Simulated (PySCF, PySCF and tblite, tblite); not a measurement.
# C5H11NO: a path driven as pyramidal inversion, and NMR exchange

How fast is pyramidal inversion in C5H11NO (`CN1CCCOC1`), and when do the exchanging lines merge?

Computed with tblite 0.8.0 (tight binding) and PySCF 2.14.0 (DFT, with response routines of our own); each step states its level. Atoms count from 0 throughout.

## (1) The molecule as given

18 atoms, charge 0, multiplicity 1; geometry from: force field or distance geometry start.

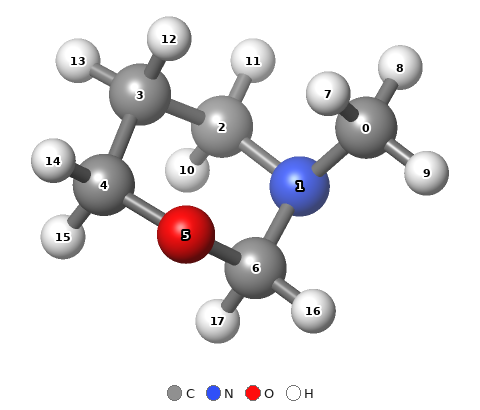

The starting geometry (carbon grey, nitrogen blue, oxygen red, hydrogen white), atoms numbered.

## (2) GFN2-xTB relaxation, start minimum

The job: settings as JSON, then the geometry in Å.

```
{"job": {"xc": "GFN2-xTB", "basis": "xTB", "kind": "relax"}, "charge": 0, "multiplicity": 1}
C      1.726300     0.916600     0.227700
N      0.962600     0.045700    -0.677000
C     -0.322100     0.605500    -1.037700
C     -1.361000     0.569100     0.077300
C     -1.407000    -0.835500     0.692400
O     -0.100300    -1.248700     1.058800
C      0.780400    -1.273200    -0.067100
H      1.232200     1.081000     1.198800
H      1.878900     1.895200    -0.237100
H      2.710200     0.504700     0.424200
H     -0.722000     0.040500    -1.899400
H     -0.217800     1.635500    -1.399000
H     -1.088500     1.285000     0.873000
H     -2.345200     0.846900    -0.290000
H     -2.036500    -0.829500     1.583900
H     -1.833800    -1.557500    -0.007100
H      1.741900    -1.682100     0.272500
H      0.392900    -1.992800    -0.805800
```

On the command line:

```sh
$ OMP_NUM_THREADS=1 python ens_run.py task.json out
```

One launch serves the whole session.

Output:

```text
step      E/eV     max force
  0    -634.19694    0.990
  1    -634.23063    0.384
  2    -634.24549    0.348
  3    -634.27173    0.471
  4    -634.28340    0.338
  5    -634.28868    0.124
  6    -634.29017    0.086
  7    -634.29117    0.092
  8    -634.29177    0.080
  9    -634.29224    0.065
 10    -634.29268    0.062
 11    -634.29313    0.060
 12    -634.29354    0.061
 13    -634.29385    0.052
 14    -634.29411    0.043
 15    -634.29435    0.041
 16    -634.29459    0.037
 17    -634.29477    0.029
 18    -634.29489    0.027
 19    -634.29497    0.022
 20    -634.29504    0.020
 21    -634.29511    0.020
 22    -634.29518    0.023
 23    -634.29524    0.025
 24    -634.29531    0.022
 25    -634.29538    0.017
 26    -634.29545    0.019
 27    -634.29550    0.019
 28    -634.29557    0.020
 29    -634.29564    0.021
 30    -634.29572    0.022
 31    -634.29579    0.022
 32    -634.29587    0.021
 33    -634.29594    0.021
 34    -634.29600    0.016
 35    -634.29604    0.011
 36    -634.29606    0.010
 37    -634.29608    0.010
 38    -634.29610    0.010
 39    -634.29611    0.008
 40    -634.29612    0.006
 41    -634.29613    0.007
 42    -634.29613    0.007
 43    -634.29614    0.006
 44    -634.29614    0.005
 45    -634.29615    0.005
 46    -634.29615    0.005
 47    -634.29615    0.006
 48    -634.29616    0.004
 49    -634.29616    0.004
 50    -634.29616    0.004
 51    -634.29616    0.005
 52    -634.29617    0.004
 53    -634.29617    0.004
 54    -634.29617    0.004
 55    -634.29617    0.005
 56    -634.29618    0.006
 57    -634.29618    0.006
 58    -634.29619    0.005
 59    -634.29619    0.003
```

The energy fell by 0.099 eV, and the atoms moved 0.05 Å (root mean square).

## (3) Relaxed scan, inversion

The job: settings as JSON, then the geometry in Å.

```
{"job": {"xc": "GFN2-xTB", "basis": "xTB", "coordinate": [["t", [6, 0, 2, 1], 0.3333333333333333], ["t", [0, 2, 6, 1], 0.3333333333333333], ["t", [2, 6, 0, 1], 0.3333333333333333]], "kind": "drive"}, "charge": 0, "multiplicity": 1}
C      1.728826     0.930316     0.226073
N      0.954364     0.044033    -0.623505
C     -0.328891     0.594720    -1.035672
C     -1.365558     0.577193     0.095946
C     -1.413866    -0.837297     0.678194
O     -0.127634    -1.277042     1.057571
C      0.758741    -1.257925    -0.041779
H      1.293505     1.072248     1.222811
H      1.817635     1.897621    -0.265754
H      2.725325     0.505628     0.342901
H     -0.689833    -0.021419    -1.866722
H     -0.171771     1.609783    -1.405414
H     -1.072385     1.280279     0.877158
H     -2.347894     0.862416    -0.280180
H     -2.026645    -0.879112     1.581267
H     -1.832019    -1.529051    -0.071658
H      1.710525    -1.641302     0.331333
H      0.378816    -1.924773    -0.834227
```

Output:

```text
point  coordinate     E/eV
  0    -24.600     -634.25689
  1    -17.200     -634.16476
  2     -9.100     -634.06593
  3     -0.600     -634.00010
  4      8.000     -633.98798
  5     16.400     -634.02648
  6     24.000     -634.08126
  7     30.600     -634.10016
```

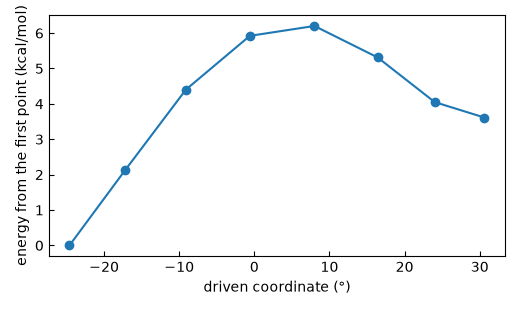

Energy along the scan.

## (4) Nudged elastic band, leg 1

The job, as its differences from that of step 3:

```diff
@@ -1,2 +1,2 @@
-{"job": {"xc": "GFN2-xTB", "basis": "xTB", "coordinate": [["t", [6, 0, 2, 1], 0.3333333333333333], ["t", [0, 2, 6, 1], 0.3333333333333333], ["t", [2, 6, 0, 1], 0.3333333333333333]], "kind": "drive"}, "charge": 0, "multiplicity": 1}
+{"job": {"xc": "GFN2-xTB", "basis": "xTB", "kind": "neb"}, "charge": 0, "multiplicity": 1}
 C      1.728826     0.930316     0.226073
```

Output:

```text
image   E - E0 / eV
  0       0.0000
  1       0.0648
  2       0.2214
  3       0.2946
  4       0.1952
  5       0.1313
  6       0.0673
```

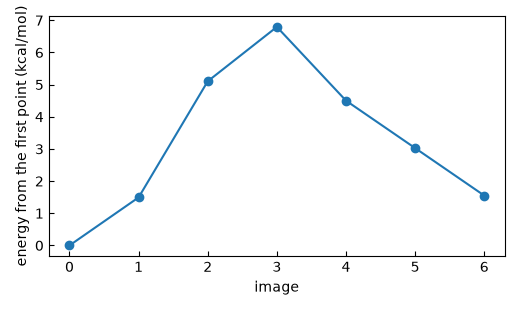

Energy along the band.

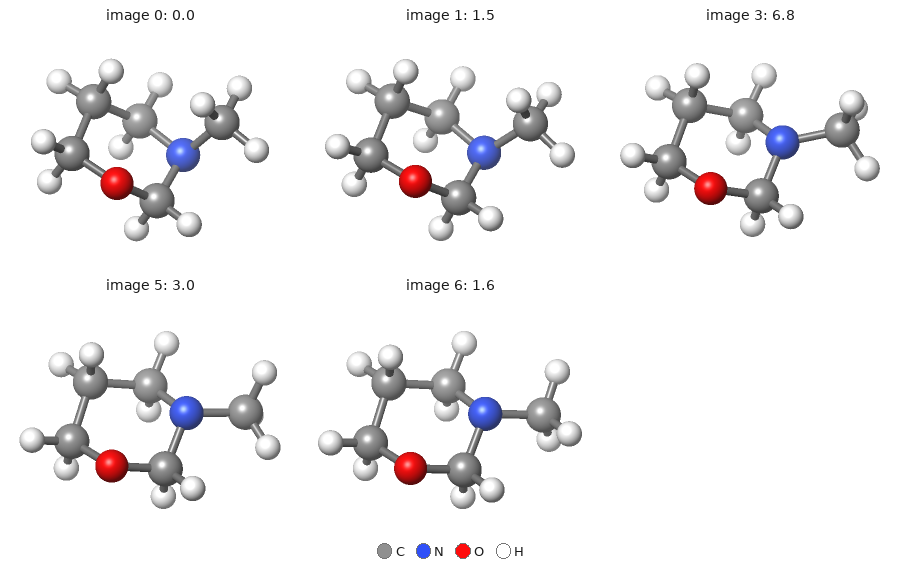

Images along the band, with energies in kcal/mol.

## (5) Saddle search, leg 1

The job: settings as JSON, then the geometry in Å.

```
{"job": {"xc": "GFN2-xTB", "basis": "xTB", "kind": "saddle"}, "charge": 0, "multiplicity": 1}
C      2.041913     0.947142    -0.037926
N      0.778710     0.262386     0.006889
C     -0.354689     0.732889    -0.744699
C     -1.587544     0.471154     0.125775
C     -1.605902    -1.010593     0.512741
O     -0.386910    -1.426188     1.092143
C      0.702393    -1.141191     0.250255
H      2.193556     1.511506     0.891323
H      2.074528     1.648492    -0.872896
H      2.869533     0.245110    -0.149607
H     -0.459892     0.194792    -1.707786
H     -0.245039     1.797559    -0.953517
H     -1.501563     1.075767     1.029328
H     -2.508370     0.731055    -0.395889
H     -2.373166    -1.211721     1.264032
H     -1.810954    -1.619139    -0.383417
H      1.594703    -1.489544     0.772305
H      0.578693    -1.719475    -0.699054
```

Output:

```text
step      E/eV     max force
  0    -634.00155   0.0622
  1    -633.98476   0.1274
  2    -633.99422   0.0527
  3    -633.98582   0.0791
  4    -633.98592   0.0922
  5    -633.98664   0.0480
  6    -633.98808   0.0900
  7    -633.98730   0.0175
  8    -633.98825   0.0444
  9    -633.98768   0.0112
 10    -633.98828   0.0162
 11    -633.98898   0.0145
 12    -633.99005   0.0335
 13    -633.98940   0.0112
 14    -633.99003   0.0151
 15    -633.99070   0.0168
 16    -633.99140   0.0144
 17    -633.99241   0.0235
 18    -633.99346   0.0277
 19    -633.99454   0.0277
 20    -633.99563   0.0284
 21    -633.99673   0.0203
 22    -633.99817   0.0390
 23    -633.99957   0.0467
 24    -634.00089   0.0483
 25    -634.00211   0.0471
 26    -634.00362   0.0464
 27    -634.00464   0.1337
 28    -634.00441   0.0205
 29    -634.00521   0.0434
 30    -634.00586   0.0535
 31    -634.00644   0.0322
 32    -634.00675   0.0578
 33    -634.00696   0.0145
 34    -634.00706   0.0225
 35    -634.00710   0.0077
 36    -634.00712   0.0035
lowest wavenumbers (cm-1): -218.1 77.0 202.8 222.2 373.6 407.2
```

Point group C1; 1 imaginary mode, 218i cm⁻¹, carried by N1, C0, H7, H8. Steps downhill from it reached both ends.

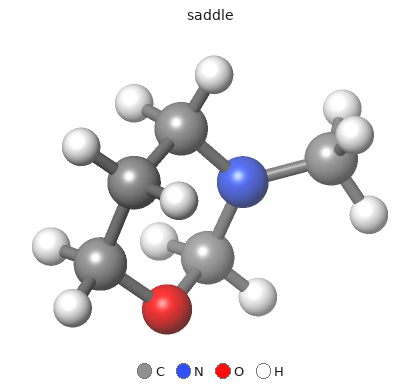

The saddle point.

## (6) Shieldings, start: BP86/pcSseg-1

The job: settings as JSON, then the geometry in Å.

```
{"job": {"kind": "nmr", "xc": "BP86", "basis": "pcSseg-1", "pop": false}, "charge": 0, "multiplicity": 1}
C      1.728826     0.930316     0.226073
N      0.954364     0.044033    -0.623505
C     -0.328891     0.594720    -1.035672
C     -1.365558     0.577193     0.095946
C     -1.413866    -0.837297     0.678194
O     -0.127634    -1.277042     1.057571
C      0.758741    -1.257925    -0.041779
H      1.293505     1.072248     1.222811
H      1.817635     1.897621    -0.265754
H      2.725325     0.505628     0.342901
H     -0.689833    -0.021419    -1.866722
H     -0.171771     1.609783    -1.405414
H     -1.072385     1.280279     0.877158
H     -2.347894     0.862416    -0.280180
H     -2.026645    -0.879112     1.581267
H     -1.832019    -1.529051    -0.071658
H      1.710525    -1.641302     0.331333
H      0.378816    -1.924773    -0.834227
```

Output:

```text
coarse grid: 14400 points
cycle   1  E = -326.8826166088  dE =  7.013e-01  |g| = 7.210e-01  |ddm| = 3.680e+00
cycle   2  E = -326.6441805845  dE =  2.384e-01  |g| = 1.308e+00  |ddm| = 2.119e+00
cycle   3  E = -326.9876155609  dE = -3.434e-01  |g| = 2.002e-01  |ddm| = 1.604e+00
cycle   4  E = -326.9946727131  dE = -7.057e-03  |g| = 7.274e-02  |ddm| = 2.255e-01
cycle   5  E = -326.9957571440  dE = -1.084e-03  |g| = 2.152e-02  |ddm| = 7.797e-02
cycle   6  E = -326.9958359056  dE = -7.876e-05  |g| = 8.871e-03  |ddm| = 2.306e-02
cycle   7  E = -326.9958515866  dE = -1.568e-05  |g| = 1.367e-03  |ddm| = 7.613e-03
cycle   8  E = -326.9958519786  dE = -3.919e-07  |g| = 3.604e-04  |ddm| = 1.714e-03
final grid: 137336 points
cycle   9  E = -327.0692878654  dE = -8.222e-05  |g| = 1.171e-02  |ddm| = 4.884e-02
cycle  10  E = -327.0692133956  dE =  7.447e-05  |g| = 2.309e-02  |ddm| = 2.432e-02
cycle  11  E = -327.0693127263  dE = -9.933e-05  |g| = 2.315e-03  |ddm| = 1.777e-02
cycle  12  E = -327.0693139143  dE = -1.188e-06  |g| = 4.536e-04  |ddm| = 2.242e-03
cycle  13  E = -327.0693139294  dE = -1.510e-08  |g| = 1.186e-04  |ddm| = 4.596e-04
cycle  14  E = -327.0693139316  dE = -2.208e-09  |g| = 6.084e-05  |ddm| = 1.682e-04
cycle  15  E = -327.0693139324  dE = -8.040e-10  |g| = 7.282e-06  |ddm| = 6.278e-05
converged SCF energy = -327.0693139324

GIAO shielding tensors (ppm)
atom      isotropic    diamagn.    paramagn.     s11        s22        s33       span
  0 C      139.620     248.075    -108.455    108.693    129.864    180.304     71.611
  1 N      203.681     324.370    -120.690    175.805    191.021    244.216     68.411
  2 C      124.751     247.196    -122.445    109.716    114.020    150.516     40.800
  3 C      158.407     251.362     -92.955    141.340    159.931    173.949     32.609
  4 C      107.223     244.954    -137.730     82.316     92.499    146.855     64.539
  5 O      274.169     397.866    -123.697    218.969    276.280    327.257    108.287
  6 C       90.794     246.716    -155.923     64.000     91.360    117.022     53.022
  7 H       28.085      31.264      -3.179     23.920     27.242     33.094      9.174
  8 H       29.486      30.299      -0.812     25.940     27.223     35.296      9.356
  9 H       29.158      29.753      -0.596     25.144     26.851     35.478     10.334
 10 H       28.331      31.399      -3.068     24.034     27.666     33.293      9.259
 11 H       28.677      31.316      -2.638     24.497     27.916     33.619      9.123
 12 H       29.333      31.901      -2.568     26.106     28.640     33.253      7.146
 13 H       31.089      30.570       0.519     27.546     28.156     37.564     10.018
 14 H       27.331      28.776      -1.445     23.032     26.592     32.369      9.337
 15 H       27.813      29.944      -2.130     22.957     27.880     32.603      9.645
 16 H       27.134      30.279      -3.145     22.958     26.663     31.780      8.822
 17 H       26.857      30.600      -3.743     21.656     27.287     31.626      9.969
```

Run time: 24 s. Hardware: 1 thread of Intel Xeon 6975P-C, shared host; peak memory 0.63 GiB.

This run: HOMO -4.94 eV, LUMO 0.68 eV; dipole 1.22 D.

[end of part 1 of 2]
